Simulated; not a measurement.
# C24H14 (dbal): levels of theory

Aim: for C24H14 (dbal), compare levels of theory; the runs are relaxing the atoms and single point.

Program: an electronic-structure code. Level of theory: DFT custom functional, Gaussian basis def2-SVP, and further levels as typed in the inputs. These are calculated values, not measurements.

2 further runs of the same task are left out: 2 that didn't finish.

**1. Starting point**

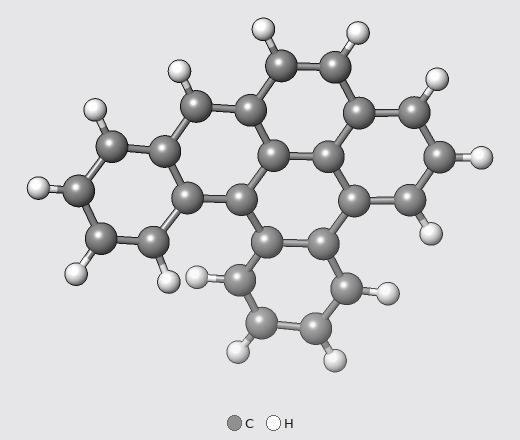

The starting structure, seen from a chosen angle (carbon grey, hydrogen white).

As a file:

```xyz
38

C     4.8256   -0.5532    1.0488
C     4.2854    0.7150    1.2171
C     2.9468    0.9606    0.9795
C     2.0309   -0.0378    0.5326
C     2.5808   -1.3167    0.4685
C     3.9356   -1.5870    0.6748
C     1.7412   -2.4261    0.2253
C     0.3533   -2.2278    0.1341
C    -0.4635   -3.3859    0.0540
C    -1.8356   -3.2677   -0.0091
C    -2.4224   -1.9812   -0.0120
C    -3.8293   -1.9226   -0.0535
C    -4.4503   -0.6878   -0.0097
C    -3.6647    0.4620   -0.0010
C    -2.2460    0.4309   -0.0003
C    -1.4295    1.6083   -0.0680
C    -2.0015    2.9183   -0.1952
C    -1.1956    4.0698   -0.4034
C     0.1746    3.9115   -0.5231
C     0.7144    2.6552   -0.3895
C     0.0048    1.5016   -0.0553
C     0.6431    0.1982    0.1992
C    -0.2091   -0.9512    0.1250
C    -1.6059   -0.8334    0.0472
H     5.8563   -0.7480    1.2351
H     4.9588    1.5285    1.5612
H     2.5836    1.9805    1.2090
H     4.3394   -2.5858    0.6046
H     2.1498   -3.4092    0.2146
H    -0.0258   -4.4047    0.0387
H    -2.4429   -4.1694   -0.0584
H    -4.4350   -2.8164   -0.0536
H    -5.5183   -0.6147   -0.0398
H    -4.1855    1.4267   -0.0310
H    -3.0536    3.0858   -0.1688
H    -1.6738    5.0251   -0.5377
H     0.7900    4.7850   -0.7660
H     1.7984    2.5980   -0.5590
```

**2. Relaxing the atoms: C24H14 (dbal), charge +3**

input.yaml reads:

```yaml
crystal:
  periodic: [false, false, false]
  atoms:
    - { symbol: C, position_ang: [4.82559628, -0.5532349, 1.04875497] }
    - { symbol: C, position_ang: [4.28542507, 0.71498612, 1.21706241] }
    - { symbol: C, position_ang: [2.94683259, 0.96057999, 0.97949182] }
    - { symbol: C, position_ang: [2.03087782, -0.03780865, 0.53256622] }
    - { symbol: C, position_ang: [2.58081318, -1.31672427, 0.46854034] }
    - { symbol: C, position_ang: [3.93558323, -1.5870036, 0.67480523] }
    - { symbol: C, position_ang: [1.74116367, -2.42606068, 0.22533953] }
    - { symbol: C, position_ang: [0.3533235, -2.22778852, 0.13409716] }
    - { symbol: C, position_ang: [-0.46346785, -3.38585993, 0.05399245] }
    - { symbol: C, position_ang: [-1.83557513, -3.26773836, -0.00912031] }
    - { symbol: C, position_ang: [-2.42242944, -1.98123889, -0.01199123] }
    - { symbol: C, position_ang: [-3.82925417, -1.92262766, -0.05354083] }
    - { symbol: C, position_ang: [-4.45027792, -0.68780876, -0.00970022] }
    - { symbol: C, position_ang: [-3.66465914, 0.46199715, -0.00096325] }
    - { symbol: C, position_ang: [-2.24598271, 0.43094859, -0.0003065] }
    - { symbol: C, position_ang: [-1.42948594, 1.60830118, -0.06800286] }
    - { symbol: C, position_ang: [-2.00146258, 2.91829238, -0.19518817] }
    - { symbol: C, position_ang: [-1.19557202, 4.06979187, -0.40343609] }
    - { symbol: C, position_ang: [0.17464543, 3.91149699, -0.52307167] }
    - { symbol: C, position_ang: [0.7143511, 2.65516115, -0.38954472] }
    - { symbol: C, position_ang: [0.00483148, 1.50161738, -0.05530415] }
    - { symbol: C, position_ang: [0.64308645, 0.19821272, 0.19915617] }
    - { symbol: C, position_ang: [-0.20906054, -0.95118195, 0.12501947] }
    - { symbol: C, position_ang: [-1.60587022, -0.83344931, 0.04722338] }
    - { symbol: H, position_ang: [5.85634493, -0.74804373, 1.23509788] }
    - { symbol: H, position_ang: [4.95878216, 1.52846163, 1.56122087] }
    - { symbol: H, position_ang: [2.58355236, 1.98048663, 1.20896331] }
    - { symbol: H, position_ang: [4.33935563, -2.58584923, 0.60463088] }
    - { symbol: H, position_ang: [2.14977063, -3.40915118, 0.21462896] }
    - { symbol: H, position_ang: [-0.02584657, -4.40467738, 0.03866159] }
    - { symbol: H, position_ang: [-2.44290079, -4.16937417, -0.05842996] }
    - { symbol: H, position_ang: [-4.43501705, -2.81642708, -0.05361454] }
    - { symbol: H, position_ang: [-5.51832928, -0.61469437, -0.03984206] }
    - { symbol: H, position_ang: [-4.18546851, 1.42670286, -0.03103537] }
    - { symbol: H, position_ang: [-3.05362741, 3.08575486, -0.16878529] }
    - { symbol: H, position_ang: [-1.67382014, 5.02508418, -0.53769527] }
    - { symbol: H, position_ang: [0.79002062, 4.7850006, -0.76600648] }
    - { symbol: H, position_ang: [1.79843928, 2.59798802, -0.55904342] }
magnetization:
  spin_polarized: true
  initial_magnetization: 1
total_charge: 3
basis:
  gaussian: { orbitals: def2-SVP }
hamiltonian:
  xc: { name: B3LYP }
relax:
  f_tol: 0.015
  max_steps: 80
output:
  orbitals: {}
```

Command:

```bash
$ dft run input.yaml --threads 8 --pin off --max-ram 20480MiB --backend cpu --events-out ev --progress --plain --runs-dir out
```

What it wrote:

```text
Warning: RAYON_NUM_THREADS=8 ignored (pool sized by the plan → 8); use --threads N
The last accepted step is kept in <dir> (removed where the run ends without a failure and the disk answers)
Engine: dft, aarch64-unknown-linux-gnu
Functional definition: B3LYP
  parameter a0 = 0.2
  parameter ax = 0.72
  parameter ac = 0.81
  exchange = (1 - a0 - ax)*slater_x + ax*b88_x + a0*exact_x
  correlation = (1 - ac)*vwn_rpa_c + ac*lyp_c
4804 factors; integrals over basis functions are off by at most 4.2e-4 eV
mean field evaluation 1: about -25036.9460 eV, gradient 7.1e1 eV
mean field evaluation 2: about -25000.9977 eV, gradient 1.0e2 eV
mean field evaluation 4: about -25066.3211 eV, gradient 1.2e1 eV
mean field evaluation 8: about -25067.1496 eV, gradient 7.8e-1 eV
mean field evaluation 16: about -25067.3031 eV, gradient 1.8e-2 eV
mean field evaluation 32: about -25067.3031 eV, gradient 8.1e-5 eV
mean field -25067.30311297 eV, -921.2063981735 hartree, gradient 1.9e-5 eV, S^2 0.768154; 7 other end points of the search recorded, 0 dependent functions left out
the calculation of the forces begins
reference -25067.30357199 eV, -921.2064150421 hartree; 78, 77 occupied and 328, 329 virtual orbitals, 4804 factors
relax step   1: F+E_penalty+E_count = -25067.30311297 eV  Δ(F+E_penalty+E_count) = +0.000e0 eV  max|allowed force component| = 2.525e0 eV/Å  Δτ_max = 0.0000 Å  (132 SCF iters, accepted)
these checks for a lower state are left out or cut short: starts, cluster_reference, orbital_swaps, neighbouring_geometries, increment
4804 factors; integrals over basis functions are off by at most 4.2e-4 eV
mean field evaluation 64: about -25067.7625 eV, gradient 7.0e-3 eV
mean field -25067.76250727 eV, -921.2232806026 hartree, gradient 3.4e-5 eV, S^2 0.769269; 0 other end points of the search recorded, 0 dependent functions left out
the calculation of the forces begins
reference -25067.76296795 eV, -921.2232975323 hartree; 78, 77 occupied and 328, 329 virtual orbitals, 4804 factors
relax step   2: F+E_penalty+E_count = -25067.76250727 eV  Δ(F+E_penalty+E_count) = -4.594e-1 eV  max|allowed force component| = 1.298e0 eV/Å  Δτ_max = 0.0997 Å  (54 SCF iters, accepted)
these checks for a lower state are left out or cut short: starts, cluster_reference, orbital_swaps, neighbouring_geometries, increment
4804 factors; integrals over basis functions are off by at most 4.1e-4 eV
mean field -25067.86214518 eV, -921.2269422280 hartree, gradient 2.2e-5 eV, S^2 0.769701; 0 other end points of the search recorded, 0 dependent functions left out
the calculation of the forces begins
reference -25067.86260735 eV, -921.2269592124 hartree; 78, 77 occupied and 328, 329 virtual orbitals, 4804 factors
relax step   3: F+E_penalty+E_count = -25067.86214518 eV  Δ(F+E_penalty+E_count) = -9.964e-2 eV  max|allowed force component| = 2.885e-1 eV/Å  Δτ_max = 0.1917 Å  (55 SCF iters, accepted)
these checks for a lower state are left out or cut short: starts, cluster_reference, orbital_swaps, neighbouring_geometries, increment
4804 factors; integrals over basis functions are off by at most 4.2e-4 eV
mean field -25067.86184112 eV, -921.2269310543 hartree, gradient 2.2e-5 eV, S^2 0.769535; 0 other end points of the search recorded, 0 dependent functions left out
the calculation of the forces begins
reference -25067.86230231 eV, -921.2269480027 hartree; 78, 77 occupied and 328, 329 virtual orbitals, 4804 factors
relax step   4: F+E_penalty+E_count = -25067.86184112 eV  Δ(F+E_penalty+E_count) = +3.041e-4 eV  max|allowed force component| = 2.915e-1 eV/Å  Δτ_max = 0.1438 Å  (52 SCF iters, rejected (line search))
these checks for a lower state are left out or cut short: starts, cluster_reference, orbital_swaps, neighbouring_geometries, increment
4804 factors; integrals over basis functions are off by at most 4.2e-4 eV
mean field -25067.88331950 eV, -921.2277203699 hartree, gradient 2.4e-5 eV, S^2 0.769565; 0 other end points of the search recorded, 0 dependent functions left out
the calculation of the forces begins
reference -25067.88378133 eV, -921.2277373420 hartree; 78, 77 occupied and 328, 329 virtual orbitals, 4804 factors
relax step   5: F+E_penalty+E_count = -25067.88331950 eV  Δ(F+E_penalty+E_count) = -2.117e-2 eV  max|allowed force component| = 4.097e-2 eV/Å  Δτ_max = 0.0698 Å  (52 SCF iters, accepted)
these checks for a lower state are left out or cut short: starts, cluster_reference, orbital_swaps, neighbouring_geometries, increment
4804 factors; integrals over basis functions are off by at most 4.2e-4 eV
mean field evaluation 96: about -25067.8838 eV, gradient 2.0e-3 eV
mean field -25067.88379549 eV, -921.2277378622 hartree, gradient 2.0e-5 eV, S^2 0.769522; 0 other end points of the search recorded, 0 dependent functions left out
the calculation of the forces begins
reference -25067.88425739 eV, -921.2277548368 hartree; 78, 77 occupied and 328, 329 virtual orbitals, 4804 factors
relax step   6: F+E_penalty+E_count = -25067.88379549 eV  Δ(F+E_penalty+E_count) = -4.760e-4 eV  max|allowed force component| = 1.506e-2 eV/Å  Δτ_max = 0.0117 Å  (44 SCF iters, accepted)
these checks for a lower state are left out or cut short: starts, cluster_reference, orbital_swaps, neighbouring_geometries, increment
4804 factors; integrals over basis functions are off by at most 4.2e-4 eV
mean field -25067.88418648 eV, -921.2277522308 hartree, gradient 2.0e-5 eV, S^2 0.769474; 0 other end points of the search recorded, 0 dependent functions left out
the calculation of the forces begins
reference -25067.88464868 eV, -921.2277692165 hartree; 78, 77 occupied and 328, 329 virtual orbitals, 4804 factors
relax step   7: F+E_penalty+E_count = -25067.88418648 eV  Δ(F+E_penalty+E_count) = -3.910e-4 eV  max|allowed force component| = 1.557e-2 eV/Å  Δτ_max = 0.0276 Å  (49 SCF iters, accepted)
these checks for a lower state are left out or cut short: starts, cluster_reference, orbital_swaps, neighbouring_geometries, increment
4804 factors; integrals over basis functions are off by at most 4.1e-4 eV
mean field -25067.88433359 eV, -921.2277576372 hartree, gradient 2.7e-5 eV, S^2 0.769473; 0 other end points of the search recorded, 0 dependent functions left out
the calculation of the forces begins
reference -25067.88479603 eV, -921.2277746315 hartree; 78, 77 occupied and 328, 329 virtual orbitals, 4804 factors
relax step   8: F+E_penalty+E_count = -25067.88433359 eV  Δ(F+E_penalty+E_count) = -1.471e-4 eV  max|allowed force component| = 1.432e-2 eV/Å  Δτ_max = 0.0176 Å  (40 SCF iters, accepted)
4804 factors; integrals over basis functions are off by at most 4.1e-4 eV
mean field evaluation 128: about -25067.8843 eV, gradient 3.1e-2 eV
mean field evaluation 160: about -25066.9927 eV, gradient 6.3e-1 eV
mean field -25067.88433359 eV, -921.2277576372 hartree, gradient 2.7e-5 eV, S^2 0.769473; 6 other end points of the search recorded, 0 dependent functions left out
the calculation of the forces begins
reference -25067.88479603 eV, -921.2277746315 hartree; 78, 77 occupied and 328, 329 virtual orbitals, 4804 factors
Total energy: -25067.88479603 eV, -921.2277746315 hartree
Atom 0 at     4.809539    -0.487339     1.107874 Å, force     0.000924     0.004623     0.003778 eV/Å
Atom 1 at     4.218983     0.749638     1.368800 Å, force    -0.008897    -0.000887    -0.007488 eV/Å
Atom 2 at     2.839756     0.985296     1.100159 Å, force     0.014320     0.003807     0.006428 eV/Å
Atom 3 at     2.029706    -0.004356     0.533543 Å, force    -0.011288     0.000469    -0.002713 eV/Å
Atom 4 at     2.613991    -1.324328     0.384064 Å, force     0.005540    -0.000543     0.004203 eV/Å
Atom 5 at     4.005989    -1.529668     0.628422 Å, force    -0.000944    -0.004797    -0.001077 eV/Å
Atom 6 at     1.789729    -2.424157     0.146473 Å, force    -0.003290    -0.001651    -0.002820 eV/Å
Atom 7 at     0.362263    -2.292007     0.083239 Å, force     0.003569     0.003403     0.000096 eV/Å
Atom 8 at    -0.450407    -3.433436    -0.013601 Å, force    -0.012116    -0.004307    -0.000469 eV/Å
Atom 9 at    -1.851925    -3.303904    -0.026713 Å, force     0.007846    -0.002012    -0.000106 eV/Å
Atom 10 at    -2.448781    -2.030617     0.015576 Å, force    -0.008013    -0.000424     0.000300 eV/Å
Atom 11 at    -3.876528    -1.895553     0.021635 Å, force     0.002823    -0.003728     0.000462 eV/Å
Atom 12 at    -4.476792    -0.631991     0.059377 Å, force     0.002721     0.000381    -0.000133 eV/Å
Atom 13 at    -3.683189     0.513147     0.060150 Å, force    -0.001940     0.000599     0.002611 eV/Å
Atom 14 at    -2.249504     0.447496     0.040366 Å, force     0.000842     0.000675     0.001371 eV/Å
Atom 15 at    -1.416233     1.610369    -0.065434 Å, force    -0.004153     0.004831    -0.001716 eV/Å
Atom 16 at    -1.963553     2.921899    -0.212391 Å, force    -0.003066    -0.006168    -0.000188 eV/Å
Atom 17 at    -1.156592     4.037385    -0.483260 Å, force     0.004627     0.003978    -0.003020 eV/Å
Atom 18 at     0.222126     3.872460    -0.639884 Å, force    -0.005606    -0.006124     0.003408 eV/Å
Atom 19 at     0.801043     2.601636    -0.456976 Å, force     0.004118     0.005286    -0.000423 eV/Å
Atom 20 at     0.027569     1.465299    -0.086906 Å, force     0.001102    -0.002732     0.001239 eV/Å
Atom 21 at     0.620607     0.188083     0.188021 Å, force     0.010442     0.006640     0.001182 eV/Å
Atom 22 at    -0.222199    -0.980038     0.113204 Å, force    -0.009243    -0.008966    -0.000730 eV/Å
Atom 23 at    -1.629030    -0.850799     0.051427 Å, force     0.007285     0.001612    -0.001908 eV/Å
Atom 24 at     5.872294    -0.651615     1.306367 Å, force    -0.001706    -0.001154    -0.001151 eV/Å
Atom 25 at     4.817328     1.560180     1.796790 Å, force     0.004487    -0.001110     0.001883 eV/Å
Atom 26 at     2.422568     1.945490     1.408191 Å, force    -0.004145    -0.004372    -0.000096 eV/Å
Atom 27 at     4.437739    -2.521657     0.460691 Å, force    -0.000793     0.001858     0.000744 eV/Å
Atom 28 at     2.228925    -3.425069     0.072937 Å, force     0.000652     0.002348     0.000629 eV/Å
Atom 29 at    -0.000348    -4.428977    -0.067288 Å, force     0.004874     0.003236    -0.000596 eV/Å
Atom 30 at    -2.476596    -4.201143    -0.072338 Å, force    -0.002598     0.001192     0.000023 eV/Å
Atom 31 at    -4.499517    -2.795963     0.000678 Å, force     0.000445     0.000029     0.000265 eV/Å
Atom 32 at    -5.566351    -0.542312     0.077918 Å, force     0.000279     0.001676     0.000010 eV/Å
Atom 33 at    -4.188619     1.479982     0.073424 Å, force    -0.000019     0.000269     0.000342 eV/Å
Atom 34 at    -3.039196     3.082594    -0.130784 Å, force     0.001308     0.000680    -0.001794 eV/Å
Atom 35 at    -1.615775     5.022474    -0.606995 Å, force    -0.001270    -0.003182     0.000634 eV/Å
Atom 36 at     0.853365     4.720310    -0.921106 Å, force     0.002140     0.003317    -0.000459 eV/Å
Atom 37 at     1.862304     2.485312    -0.681020 Å, force    -0.001256     0.001244    -0.002720 eV/Å
Dipole moment:     0.093198    -0.060682     0.038696 e Å
```

Wall time 6.2 min (8 threads of Arm Neoverse V2, shared host); peak memory 5.2 GiB.

The steps of the relaxation:

| step | energy from step 1 (eV) | largest force component (eV/Å) |
| --- | --- | --- |
| 1 | 0.0000 | 2.5250 |
| 2 | -0.4594 | 1.2976 |
| 3 | -0.5590 | 0.2885 |
| 4 | -0.5587 | 0.2915 |
| 5 | -0.5802 | 0.0410 |
| 6 | -0.5807 | 0.0151 |
| 7 | -0.5811 | 0.0156 |
| 8 | -0.5812 | 0.0143 |

Step 1 is the start. Step 4 was tried and not accepted.

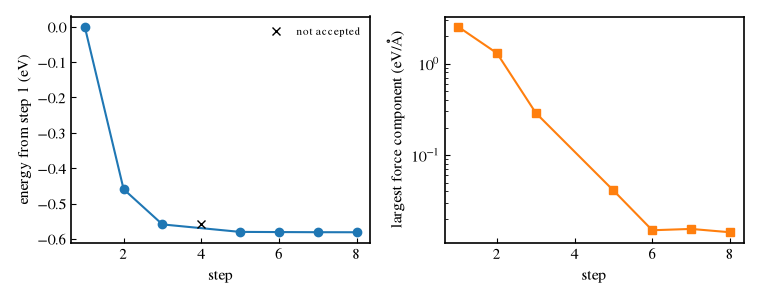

Energy and largest force along the relaxation.

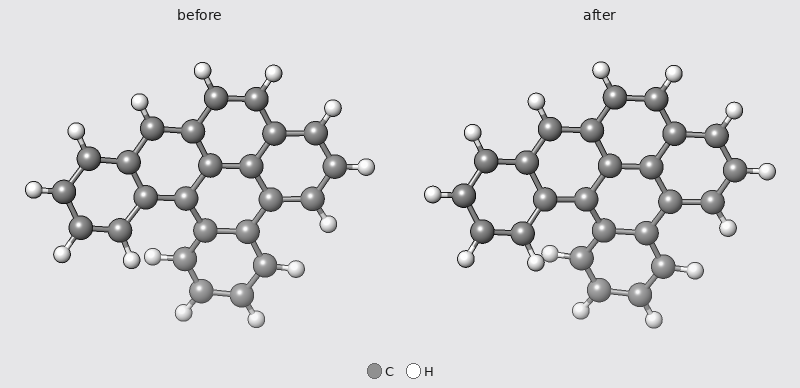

Before and after, at one scale.

Before: Bond lengths (14 of 43 bonds, heavy atoms first): C1–C2 1.389 Å, C2–C3 1.382 Å, C3–C4 1.427 Å, C4–C5 1.394 Å, C1–C6 1.414 Å, C5–C6 1.397 Å, C5–C7 1.412 Å, C7–C8 1.405 Å, C8–C9 1.419 Å, C9–C10 1.379 Å, C10–C11 1.414 Å, C11–C12 1.409 Å, C12–C13 1.383 Å, C13–C14 1.393 Å. Angles (14 of 72 angles, heavy atoms first): C1–C2–C3 121.2°, C2–C1–C6 117.0°, C2–C3–C4 123.5°, C3–C4–C5 113.8°, C3–C4–C22 125.0°, C5–C4–C22 121.2°, C4–C5–C6 123.6°, C4–C5–C7 119.6°, C6–C5–C7 116.7°, C1–C6–C5 120.5°, C5–C7–C8 119.2°, C7–C8–C9 117.2°, C7–C8–C23 121.9°, C9–C8–C23 120.9°.

After: Bond lengths (14 of 43 bonds, heavy atoms first): C1–C2 1.395 Å, C2–C3 1.425 Å, C3–C4 1.399 Å, C4–C5 1.451 Å, C1–C6 1.401 Å, C5–C6 1.428 Å, C5–C7 1.395 Å, C7–C8 1.435 Å, C8–C9 1.405 Å, C9–C10 1.408 Å, C10–C11 1.407 Å, C11–C12 1.434 Å, C12–C13 1.399 Å, C13–C14 1.393 Å. Angles (14 of 72 angles, heavy atoms first): C1–C2–C3 121.4°, C2–C1–C6 118.7°, C2–C3–C4 121.3°, C3–C4–C5 116.9°, C3–C4–C22 124.1°, C5–C4–C22 118.9°, C4–C5–C6 120.4°, C4–C5–C7 119.8°, C6–C5–C7 119.5°, C1–C6–C5 120.7°, C5–C7–C8 121.5°, C7–C8–C9 120.3°, C7–C8–C23 119.2°, C9–C8–C23 120.5°.

[end of part 1 of 2]
